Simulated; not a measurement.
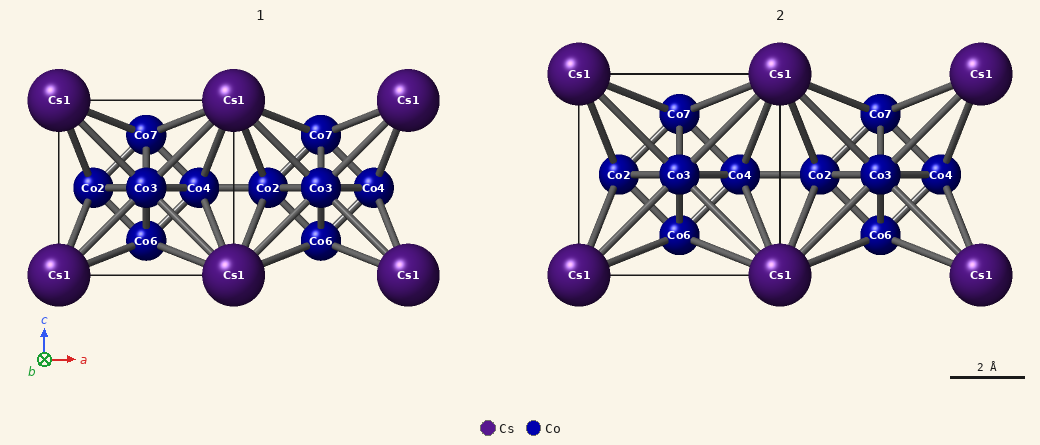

Two geometries of solid CsCo₆ (a generated structure, set up in Pm-3m) (coarse preliminary run), drawn at one scale. One is the start of a relaxation, the other its converged end. The picture is a ball-and-stick view of the cell of the calculation, repeated 2 × 1 × 1 with one cell outlined, seen along the b axis.

Theory: DFT PBE, scalar-relativistic, plane waves, PAW. (plane-wave cutoff 420 eV; k-point mesh 4 × 4 × 4; occupations gaussian; smearing width 0.1 eV; collinear spin; cell and atoms relaxed; force threshold 0.04 eV/Å; at most 70 steps)

**Which one is relaxed?**

Structure 2 is the relaxed one. The largest moves relative to the cell, 0.009 Å, are those of Co atoms. Cs stays in place. The volume changes by +52.5 %, with a = b = c 4.746 → 5.464 Å (+15.1 %). Some distances before and after: Co–Cs 3.485 → 4.014 Å, Co–Co 1.875 → 2.176 Å, Co–Co 2.030 → 2.325 Å. The space group stays Pm-3m (No. 221). Over 8 accepted moves (10 points after the start) the energy falls by 995 meV per atom. Largest force component: 3.7 eV/Å at the start, 0.0066 eV/Å at the end. The pressure goes from 57.19 to 0.04 GPa. The SCF was repeated twice at an unchanged geometry on a basis and grid sized afresh for the cell, which shifted the energy by 79.9 meV per atom at most. The program noted that the starting moments weren't kept. The run may lie on a higher electronic state than the lowest, so the end point isn't shown to be the ground-state structure. Cost: 8.5 min on 1 thread of Arm Neoverse N1, with other jobs on the host, peak memory 0.81 GiB.
